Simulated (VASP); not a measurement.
# Gap, carriers and strain in PbF2, part 3 of 10

Aim: the gap of PbF2, the masses at its band edges and their response to strain. The cell is generated by rule, not measured, and may not be a known phase.

VASP 6.6.1, plane waves and PAW; the level of theory is named at each step.

So far, least gap on mesh and path (eV): step 3 (bands on a dense mesh) 3.31.

The structure was built from a prototype and need not be the compound's stable phase.

**5. Bands with spin-orbit coupling**

This step: PBE, spin-orbit coupling; plane waves and PAW (Pb_d, F); invented cell (VASP 6.6.1).

Spin-orbit coupling can split and shift the band edges, more so for heavy elements, so the bands are solved again with spinors.

Input file INCAR:

```
SYSTEM = PbF2
PREC = Accurate
ENCUT = 520
EDIFF = 1E-06
NELM = 100
ISMEAR = 0
SIGMA = 0.02
LREAL = .FALSE.
ALGO = Normal
GGA = PE
LNONCOLLINEAR = .TRUE.
MAGMOM = 0 0 0 0 0 0 0 0 0
NBANDS = 40
GGA_COMPAT = .FALSE.
LASPH = .TRUE.
LSORBIT = .TRUE.
LORBIT = 11
LWAVE = .FALSE.
LCHARG = .FALSE.
KPAR = 4
ISIF = 2
```

Input file POSCAR:

```
PbF2
1.0
    3.5638206500      0.0000000000      0.0000000000
   -1.7819103250      3.0863592170      0.0000000000
    0.0000000000      0.0000000000      5.8098500000
Pb F
1 2
Direct
    0.0000000000      0.0000000000      0.0000000000
    0.3333333330      0.6666666670      0.2255258324
    0.6666666670      0.3333333330      0.7744741676
```

Input file KPOINTS:

```
Automatic mesh
0
Gamma
10 10 6
0 0 0
```

Input file KPOINTS_OPT:

```
Line mode
16
Line-mode
Reciprocal
  0.00000000   0.00000000   0.00000000 GAMMA
  0.50000000   0.00000000   0.00000000 M

  0.50000000   0.00000000   0.00000000 M
  0.33333333   0.33333333   0.00000000 K

  0.33333333   0.33333333   0.00000000 K
  0.00000000   0.00000000   0.00000000 GAMMA

  0.00000000   0.00000000   0.00000000 GAMMA
  0.00000000   0.00000000   0.50000000 A

  0.00000000   0.00000000   0.50000000 A
  0.50000000   0.00000000   0.50000000 L

  0.50000000   0.00000000   0.50000000 L
  0.33333333   0.33333333   0.50000000 H

  0.33333333   0.33333333   0.50000000 H
  0.00000000   0.00000000   0.50000000 A

  0.50000000   0.00000000   0.50000000 L
  0.50000000   0.00000000   0.00000000 M

  0.33333333   0.33333333   0.00000000 K
  0.33333333   0.33333333   0.50000000 H
```

The projector-augmented-wave data sets are Pb_d and F (PBE family, release 64).

Started as:

```
mpirun -np 4 vasp_ncl
```

Log:

```text
[... set-up lines as in an earlier step ...]
 entering main loop
       N       E                     dE             d eps       ncg     rms          rms(c)
DAV:   1     0.364427687051E+03    0.36443E+03   -0.13681E+04  5760   0.153E+03
DAV:   2     0.365131452723E+02   -0.32791E+03   -0.30609E+03  6136   0.457E+02
DAV:   3    -0.133995680551E+02   -0.49913E+02   -0.48818E+02  7024   0.197E+02
DAV:   4    -0.157021294784E+02   -0.23026E+01   -0.22985E+01  6808   0.474E+01
DAV:   5    -0.157789538102E+02   -0.76824E-01   -0.76820E-01  7720   0.859E+00    0.801E+00
DAV:   6    -0.138044741295E+02    0.19745E+01   -0.64330E+00  8944   0.267E+01    0.287E+00
DAV:   7    -0.137973408769E+02    0.71333E-02   -0.56908E-01  5928   0.515E+00    0.158E+00
DAV:   8    -0.137874060445E+02    0.99348E-02   -0.13679E-01  6128   0.428E+00    0.547E-01
DAV:   9    -0.137840896070E+02    0.33164E-02   -0.14122E-02  8672   0.121E+00    0.135E-01
DAV:  10    -0.137848153942E+02   -0.72579E-03   -0.13895E-03  5896   0.294E-01    0.727E-02
DAV:  11    -0.137849862982E+02   -0.17090E-03   -0.12922E-04  6464   0.980E-02    0.295E-02
DAV:  12    -0.137849893425E+02   -0.30444E-05   -0.26361E-05  6856   0.574E-02    0.751E-03
DAV:  13    -0.137849908831E+02   -0.15406E-05   -0.62827E-06  5992   0.277E-02    0.118E-03
DAV:  14    -0.137849909403E+02   -0.57174E-07   -0.52617E-07  5064   0.732E-03
   1 F= -.13784991E+02 E0= -.13784991E+02  d E =-.446893E-45  mag=    -0.0000    -0.0000     0.0000
 Start KPOINTS_OPT (optional k-point list driver)
k-point batch [1-72\144]
       N       E                     dE             ncg
DAV:   1     0.730692912840E+04   -0.26283E+05     5784
DAV:   2    -0.156674143511E+05   -0.22974E+05     6160
DAV:   3    -0.191614776631E+05   -0.34941E+04     7048
DAV:   4    -0.193287548266E+05   -0.16728E+03     6672
DAV:   5    -0.193350678582E+05   -0.63130E+01     7696
DAV:   6    -0.193352966185E+05   -0.22876E+00     7392
DAV:   7    -0.193353029255E+05   -0.63070E-02     7888
DAV:   8    -0.193353030047E+05   -0.79159E-04     7280
DAV:   9    -0.193353030056E+05   -0.91903E-06     4016
k-point batch [73-144\144]
       N       E                     dE             ncg
DAV:   1     0.683356101434E+04   -0.58020E+05     5760
DAV:   2    -0.156902332158E+05   -0.22524E+05     6144
DAV:   3    -0.191965653259E+05   -0.35063E+04     7176
DAV:   4    -0.193605199277E+05   -0.16395E+03     6528
DAV:   5    -0.193668114583E+05   -0.62915E+01     7680
DAV:   6    -0.193670294399E+05   -0.21798E+00     7112
DAV:   7    -0.193670372229E+05   -0.77831E-02     7912
DAV:   8    -0.193670373197E+05   -0.96731E-04     6936
DAV:   9    -0.193670373208E+05   -0.11034E-05     3944
DAV:  10    -0.193670373210E+05   -0.26074E-06     3392
```

It took 4.4 min on 4 MPI ranks of Intel Xeon Platinum 8259CL at 2.50GHz (Skylake/Cascade Lake), shared host; peak memory 2.6 GiB.

From OUTCAR (step 5):

```text
   k-points           NKPTS =     72   k-points in BZ     NKDIM =     72   number of bands    NBANDS=     40

   NELECT =      28.0000    total number of electrons

 E-fermi :   0.5177

 k-point     1 :       0.0000    0.0000    0.0000
  band No.  band energies     occupation
    ...
     24      -2.0348      1.00000
     25      -2.0315      1.00000
     26      -2.0315      1.00000
     27      -1.0689      1.00000
     28      -1.0689      1.00000
     29       3.9806      0.00000
     30       3.9806      0.00000
     31       8.3038      0.00000
     32       8.3038      0.00000
     33       8.3533      0.00000
    ...

  Total        3.6261762      3.6261762     -0.1056696      0.0000000      0.0000000      0.0000000
  in kB       90.9143117     90.9143117     -2.6493136      0.0000000      0.0000000      0.0000000
  external PRESSURE =      59.7264366 kB  Pullay stress =       0.0000000 kB

 POSITION                                       TOTAL-FORCE (eV/Angst)
 -----------------------------------------------------------------------------------
      0.00000      0.00000      0.00000        -0.000000      0.000000      0.000000
     -0.00000      2.05757      1.31027         0.000000     -0.000000      0.007714
      1.78191      1.02879      4.49958        -0.000000      0.000000     -0.007714
 -----------------------------------------------------------------------------------
    total drift:                               -0.000000      0.000000      0.000000

  FREE ENERGIE OF THE ION-ELECTRON SYSTEM (eV)
  ---------------------------------------------------
  free  energy   TOTEN  =       -13.7849909403 eV

  energy  without entropy=      -13.7849909403  energy(sigma->0) =      -13.78499094

 Spin-Orbit-Coupling matrix elements
 Ion:    1  E_soc:     -0.6021326
 Ion:    2  E_soc:     -0.0011608
 Ion:    3  E_soc:     -0.0011608

 magnetization (x)
# of ion       s       p       d       tot
------------------------------------------
    1        0.000  -0.000   0.000  -0.000
    2        0.000  -0.000   0.000  -0.000
    3        0.000  -0.000   0.000  -0.000
--------------------------------------------------
tot          0.000  -0.000   0.000  -0.000

 magnetization (y)
# of ion       s       p       d       tot
------------------------------------------
    1       -0.000  -0.000   0.000  -0.000
    2        0.000   0.000   0.000   0.000
    3        0.000   0.000   0.000   0.000
--------------------------------------------------
tot         -0.000  -0.000   0.000  -0.000

 magnetization (z)
# of ion       s       p       d       tot
------------------------------------------
    1       -0.000  -0.000  -0.000  -0.000
    2        0.000   0.000   0.000   0.000
    3        0.000   0.000   0.000   0.000
--------------------------------------------------
tot         -0.000  -0.000  -0.000  -0.000

[... 7 parts as in an earlier step ...]

[... 9 further parts left out ...]
```

LASPH is switched on together with spin-orbit coupling, so the change from the scalar run holds both. VASP adds spin-orbit coupling inside the spheres on scalar-relativistic partial waves, which describe the 6p1/2 states imperfectly, so such gaps can be off by a tenth of an eV or more.

This step gave:

```
SCF cycles                        : 14
bands                             : 40
free energy (TOTEN)               : -13.78 eV
Fermi energy                      : 0.5177 eV
pressure                          : 5.973 GPa
least gap on mesh and path        : 3.127 eV
least direct gap on mesh and path : 3.683 eV
```

The spin moment in the PAW sphere vanishes on all atoms.

On-site spin-orbit energy by atom:

```tsv
atom	on-site spin-orbit energy (eV)
Pb1	-0.602
F2	-0.001
F3	-0.001
```

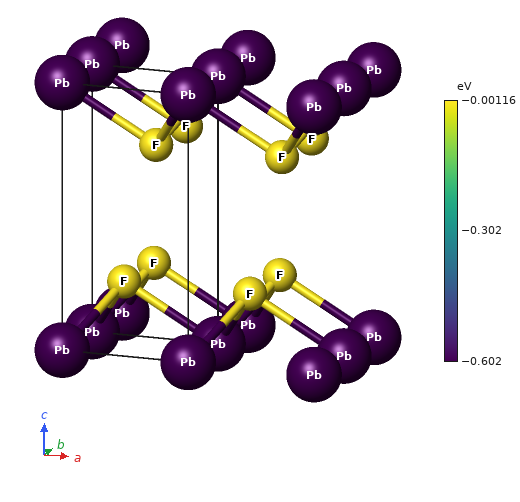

Atoms coloured by on-site spin-orbit energy. Bonds to atoms that aren't drawn are left out. 2×2×1 cells are drawn. Some periodic images of atoms are drawn too.

Electronic bands along the path, in eV, zero at the valence-band top; v1 is the highest filled band, c1 the lowest empty one:

```tsv
point	v4	v3	v2	v1	c1	c2	c3	c4
Γ	-2.38	-2.38	-1.42	-1.42	3.63	3.63	7.96	7.96
M	-2.32	-2.32	-0.22	-0.22	3.46	3.46	6.62	6.62
K	-2.44	-2.44	-0.03	-0.03	4.33	4.33	5.44	5.44
Γ	-2.38	-2.38	-1.42	-1.42	3.63	3.63	7.96	7.96
A	-2.36	-2.36	-1.03	-1.03	3.13	3.13	7.75	7.75
L	-2.32	-2.32	-0.28	-0.28	3.51	3.51	6.40	6.40
H	-2.33	-2.33	0.00	0.00	4.31	4.31	5.46	5.46
A	-2.36	-2.36	-1.03	-1.03	3.13	3.13	7.75	7.75
jump to L	-2.32	-2.32	-0.28	-0.28	3.51	3.51	6.40	6.40
M	-2.32	-2.32	-0.22	-0.22	3.46	3.46	6.62	6.62
jump to K	-2.44	-2.44	-0.03	-0.03	4.33	4.33	5.44	5.44
H	-2.33	-2.33	0.00	0.00	4.31	4.31	5.46	5.46
```

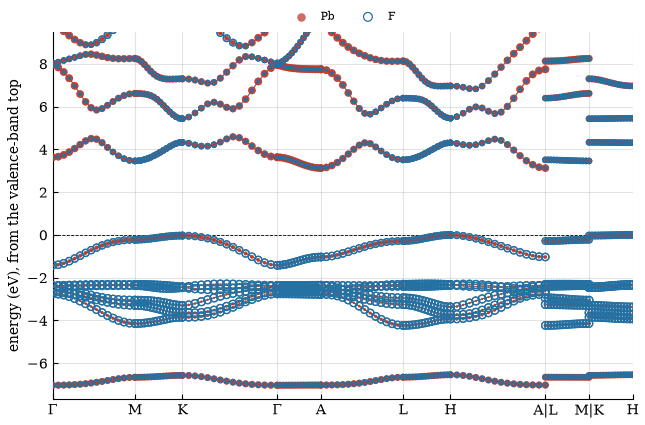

Electronic bands along the path; dots are coloured as in the legend, and their area grows with the weight.

**6. Effective masses with spin-orbit coupling**

The masses are taken again with the coupling, at the edges of the step before.

INCAR, as its differences from that of step 5:

```diff
@@ -3,3 +3,3 @@
 ENCUT = 520
-EDIFF = 1E-06
+EDIFF = 1E-08
 NELM = 100
@@ -20,2 +20 @@
 KPAR = 4
-ISIF = 2
```

POSCAR is that of step 5.

KPOINTS is that of step 5.

Input file KPOINTS_OPT:

```
points round the band edges
26
Reciprocal
  0.3333333300   0.3333333300   0.5000000000 1
  0.0000000000   0.0000000000   0.5000000000 1
  0.3287957326   0.3356021287   0.5000000000 1
  0.3378709274   0.3310645313   0.5000000000 1
  0.3333333300   0.3294036554   0.5000000000 1
  0.3333333300   0.3372630046   0.5000000000 1
  0.3333333300   0.3333333300   0.4926026692 1
  0.3333333300   0.3333333300   0.5073973308 1
  0.3163173398   0.3418413251   0.5000000000 1
  0.3503493202   0.3248253349   0.5000000000 1
  0.3333333300   0.3185970502   0.5000000000 1
  0.3333333300   0.3480696098   0.5000000000 1
  0.3333333300   0.3333333300   0.4722600096 1
  0.3333333300   0.3333333300   0.5277399904 1
 -0.0045375974   0.0022687987   0.5000000000 1
  0.0045375974  -0.0022687987   0.5000000000 1
  0.0000000000  -0.0039296746   0.5000000000 1
  0.0000000000   0.0039296746   0.5000000000 1
  0.0000000000   0.0000000000   0.4926026692 1
  0.0000000000   0.0000000000   0.5073973308 1
 -0.0170159902   0.0085079951   0.5000000000 1
  0.0170159902  -0.0085079951   0.5000000000 1
  0.0000000000  -0.0147362798   0.5000000000 1
  0.0000000000   0.0147362798   0.5000000000 1
  0.0000000000   0.0000000000   0.4722600096 1
  0.0000000000   0.0000000000   0.5277399904 1
```

Started as:

```
mpirun -np 4 vasp_ncl
```

Log:

```text
[... set-up lines as in an earlier step ...]
 entering main loop
       N       E                     dE             d eps       ncg     rms          rms(c)
[... 12 cycles as in an earlier step ...]
DAV:  13    -0.137849908850E+02   -0.15424E-05   -0.63011E-06  6528   0.277E-02    0.119E-03
DAV:  14    -0.137849909482E+02   -0.63262E-07   -0.56807E-07  7304   0.703E-03    0.113E-03
DAV:  15    -0.137849909430E+02    0.52364E-08   -0.36647E-08  6768   0.265E-03
   1 F= -.13784991E+02 E0= -.13784991E+02  d E =-.446182E-45  mag=     0.0000     0.0000     0.0000
 Start KPOINTS_OPT (optional k-point list driver)
k-point batch [1-26\26]
       N       E                     dE             ncg
DAV:   1     0.321252009941E+04   -0.13608E+05     2088
DAV:   2    -0.518874292915E+04   -0.84013E+04     2264
DAV:   3    -0.645170588563E+04   -0.12630E+04     2536
DAV:   4    -0.651054104660E+04   -0.58835E+02     2480
DAV:   5    -0.651286035174E+04   -0.23193E+01     2912
DAV:   6    -0.651292949050E+04   -0.69139E-01     2680
DAV:   7    -0.651293180386E+04   -0.23134E-02     2944
DAV:   8    -0.651293182307E+04   -0.19219E-04     2640
DAV:   9    -0.651293182354E+04   -0.47011E-06     2976
DAV:  10    -0.651293182355E+04   -0.52923E-08     1640
```

Run time: 2.3 min. Hardware: 4 MPI ranks; peak memory 2.5 GiB; 9.1 min of CPU time.

From OUTCAR (step 6):

```text
   NELECT =      28.0000    total number of electrons

 E-fermi :   0.5178

 k-point     1 :       0.0000    0.0000    0.0000
  band No.  band energies     occupation
    ...
     24      -2.0347      1.00000
     25      -2.0314      1.00000
     26      -2.0314      1.00000
     27      -1.0688      1.00000
     28      -1.0688      1.00000
     29       3.9805      0.00000
     30       3.9805      0.00000
     31       8.3037      0.00000
     32       8.3037      0.00000
     33       8.3534      0.00000
    ...

  Total        3.6250449      3.6250449     -0.1063733      0.0000000      0.0000000      0.0000000
  in kB       90.8859487     90.8859487     -2.6669565      0.0000000      0.0000000      0.0000000
  external PRESSURE =      59.7016470 kB  Pullay stress =       0.0000000 kB

 POSITION                                       TOTAL-FORCE (eV/Angst)
 -----------------------------------------------------------------------------------
      0.00000      0.00000      0.00000        -0.000000      0.000000      0.000000
     -0.00000      2.05757      1.31027         0.000000      0.000000      0.007816
      1.78191      1.02879      4.49958         0.000000     -0.000000     -0.007816
 -----------------------------------------------------------------------------------
    total drift:                               -0.000000      0.000000      0.000000

  FREE ENERGIE OF THE ION-ELECTRON SYSTEM (eV)
  ---------------------------------------------------
  free  energy   TOTEN  =       -13.7849909430 eV

  energy  without entropy=      -13.7849909430  energy(sigma->0) =      -13.78499094

 Spin-Orbit-Coupling matrix elements
 Ion:    1  E_soc:     -0.6021460
 Ion:    2  E_soc:     -0.0011609
 Ion:    3  E_soc:     -0.0011609

 magnetization (x)
# of ion       s       p       d       tot
------------------------------------------
    1        0.000   0.000   0.000   0.000
    2        0.000   0.000   0.000   0.000
    3        0.000   0.000   0.000   0.000
--------------------------------------------------
tot          0.000   0.000   0.000   0.000

 magnetization (y)
# of ion       s       p       d       tot
------------------------------------------
    1        0.000   0.000   0.000   0.000
    2        0.000   0.000   0.000   0.000
    3        0.000   0.000   0.000   0.000
--------------------------------------------------
tot          0.000   0.000   0.000   0.000

 magnetization (z)
# of ion       s       p       d       tot
------------------------------------------
    1       -0.000   0.000   0.000   0.000
    2        0.000   0.000   0.000   0.000
    3        0.000   0.000   0.000   0.000
--------------------------------------------------
tot         -0.000   0.000   0.000   0.000

[... 9 parts as in an earlier step ...]

[... 8 further parts left out ...]
```

Numbers from this step:

| Property | Result |
| --- | --- |
| SCF cycles | 15 |
| Fermi energy | 0.5178 eV |
| pressure | 5.970 GPa |

The spin moment in the PAW sphere vanishes on all atoms.

On-site spin-orbit energy by atom:

```tsv
atom	on-site spin-orbit energy (eV)
Pb1	-0.602
F2	-0.001
F3	-0.001
```

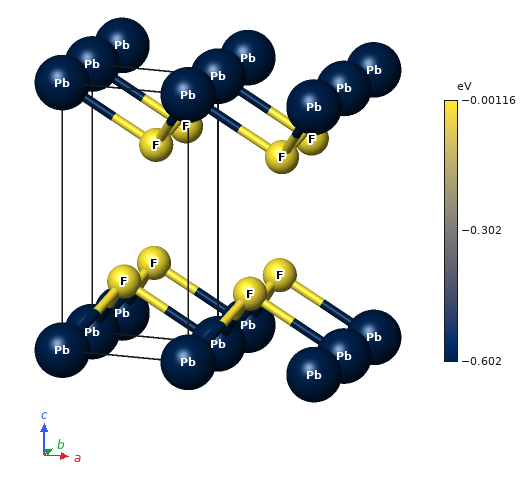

Atoms coloured by on-site spin-orbit energy. Bonds to atoms that aren't drawn are left out. 2×2×1 cells are drawn. Some periodic images of atoms are drawn too.

Central differences; holes have negative curvature. Effective masses along the Cartesian axes:

```tsv
edge	band from the gap	direction	step (Å⁻¹)	mass (electron masses)
VBM	-1	x	0.008	-2.013
VBM	-2	x	0.008	-2.013
VBM	-1	y	0.008	-2.013
VBM	-2	y	0.008	-2.012
VBM	-1	z	0.008	-16.14
VBM	-2	z	0.008	-16.14
VBM	-1	x	0.03	-2.03
VBM	-2	x	0.03	-2.03
VBM	-1	y	0.03	-2.03
VBM	-2	y	0.03	-2.03
VBM	-1	z	0.03	-16.58
VBM	-2	z	0.03	-16.58
CBM	1	x	0.008	0.5649
CBM	2	x	0.008	0.5649
CBM	1	y	0.008	0.5647
CBM	2	y	0.008	0.5647
CBM	1	z	0.008	0.9626
CBM	2	z	0.008	0.9626
CBM	1	x	0.03	0.566
CBM	2	x	0.03	0.566
CBM	1	y	0.03	0.566
CBM	2	y	0.03	0.566
CBM	1	z	0.03	0.9664
CBM	2	z	0.03	0.9664
```

(Continued in part 4 of 10.)

[Lines on the potential files, build, host, timing and source positions are cut from VASP's logs without a mark.]

[Logs are printed without paths, hosts, clocks, repeated set-up lines and the standing remarks that a program may print on its own settings, such as how far it seeks lower states.]

[Hosts, paths, dates, database ids (printed as entryN), source tags and the programs' standing remarks are cut or masked in the printed files.]

[In band tables of VASP the shares of atoms and orbitals are scaled to a sum of 1 inside the atoms' spheres.]
